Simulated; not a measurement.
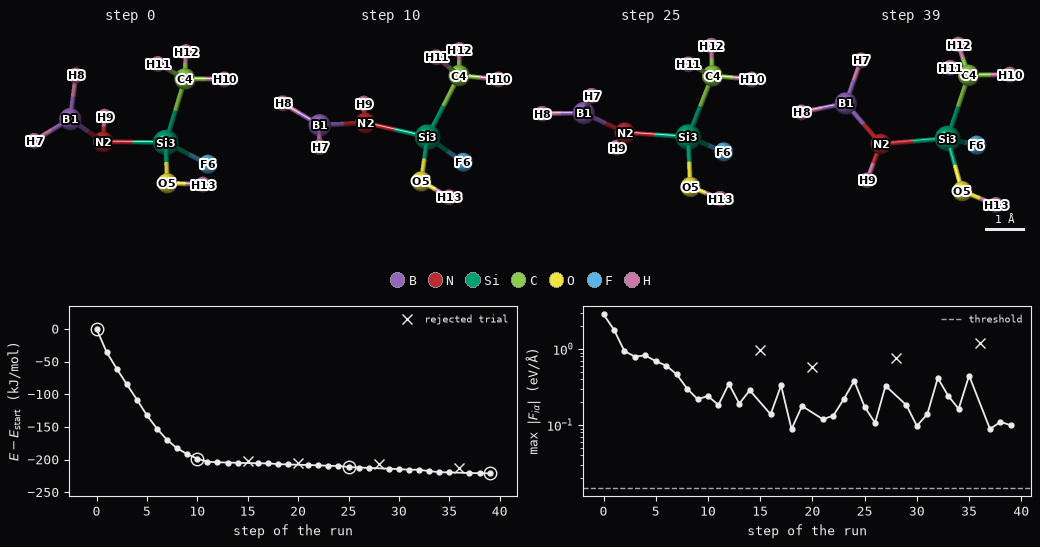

Frames of a relaxation of CH7BFNOSi, marked on the history of the run. Style: ball-and-stick. Shown face on.

The run was meant to prepare an end point of a later path (torsion) calculation, from a guessed geometry; whether the relaxed structure still is that end point isn't judged here.

All numbers below come from RKS r2SCAN-D4/6-31G.

The input:
```yaml
crystal:
  periodic: [false, false, false]
  atoms:
    - { symbol: B, position_ang: [-1.7154, 0.5912, -1.0129] }
    - { symbol: "N", position_ang: [-0.296, 1.0246, -1.0391] }
    - { symbol: Si, position_ang: [0.4675, 0.3151, 0.3906] }
    - { symbol: C, position_ang: [-0.49757, 0.67437, 1.94549] }
    - { symbol: O, position_ang: [0.4441, -1.42348, 0.23175] }
    - { symbol: F, position_ang: [2.07231, 0.81274, 0.53321] }
    - { symbol: H, position_ang: [-2.1926, 0.0383, -1.9302] }
    - { symbol: H, position_ang: [-2.4296, 0.9898, -0.1429] }
    - { symbol: H, position_ang: [-0.2477, 2.0827, -0.889] }
    - { symbol: H, position_ang: [-0.00211, 0.25166, 2.83585] }
    - { symbol: H, position_ang: [-1.51432, 0.41925, 1.84863] }
    - { symbol: H, position_ang: [-0.44326, 1.82587, 2.08439] }
    - { symbol: H, position_ang: [0.96712, -1.7174, 0.98463] }
basis:
  gaussian: { orbitals: "6-31G" }
hamiltonian:
  xc: r2scan
  dispersion: d4
relax:
  f_tol: 0.015
  max_steps: 40
```

Launched with:
```bash
dft run input.yaml --threads 1 --pin off --max-ram 2048MiB --backend cpu --events-out ev --progress --plain --runs-dir out
```

**What happens along the run?**

The relaxation stopped without meeting its thresholds, so the last structure isn't shown to be converged. It used up its limit of 40 steps. After 35 accepted moves (39 points after the start) the energy has fallen by 221.1 kJ/mol. Largest force component: 2.9 eV/Å at the start, 0.1 eV/Å at the end. The line search rejected the trial steps at points 15, 20, 28, 36 of the run, counted from 0. The largest move after the best rigid fit is that of H7, 2.60 Å. By element the largest moves are H 2.60 Å, B 0.68 Å, N 0.64 Å, F 0.62 Å, O 0.54 Å, C 0.23 Å. Near-neighbour distances that change, for instance: B1–N2 1.484 → 1.410 Å, C4–H12 1.161 → 1.094 Å, N2–H9 1.070 → 1.017 Å, Si3–O5 1.746 → 1.703 Å. Bond angles that change, for instance: Si3–O5–H13 103.0° → 126.6°, B1–N2–Si3 106.3° → 126.2°, C4–Si3–O5 105.1° → 116.8°. From step 0 to 10: H8 moves most (1.79 Å), energy −198.5 kJ/mol. From step 10 to 25: H7 moves most (1.43 Å), energy −13.0 kJ/mol. From step 25 to 39: H7 moves most (1.65 Å), energy −9.65 kJ/mol.

Run time: the r2SCAN-D4/6-31G relaxation behind this (13 atoms in its input) lasted 4.4 min of wall time on one thread of Arm Neoverse V2, with a peak memory of 0.26 GiB. The host was shared with other jobs. The program was a development build.
